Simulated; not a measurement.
# Band structure of Cl-GeGe-Cl chair monolayer

Cl-GeGe-Cl chair monolayer, a = 4.148 Å in the plane. The plot shows bands taken from a PBE calculation by the program (a plane-wave cutoff of 420 eV and 12 × 12 × 1 k-points). Zero is the top of the valence band.

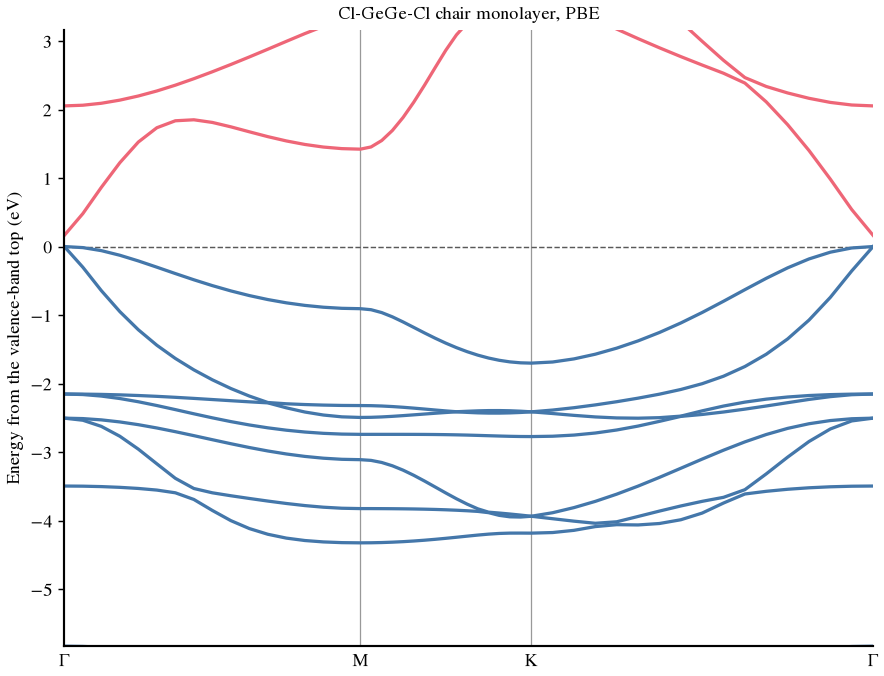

Both band edges lie at Γ on this path. The smallest gap on the path, 0.16 eV, is a vertical one to within 0.01 eV. The uppermost set of filled bands, seven in number, spans 4.3 eV on these lines. Gaps from PBE tend to fall short of measured ones, often by a third or more. The run leaves out spin–orbit coupling, which splits some of these bands by up to a few tenths of an eV.

```
point  highest filled (eV)  lowest empty (eV)  difference (eV)
    Γ                 0.00               0.16             0.16
    M                −0.91               1.42             2.33
    K                −1.70               3.73             5.43
```

Some of these levels lie outside the frame of the plot.

Cost of the run (SCF, bands and DOS, PBE-D3(BJ), GeCl, 4 atoms, k-mesh 12×12×1, cutoff 420 eV): 17 s of wall time on 2 threads of Arm Neoverse V2, shared host.
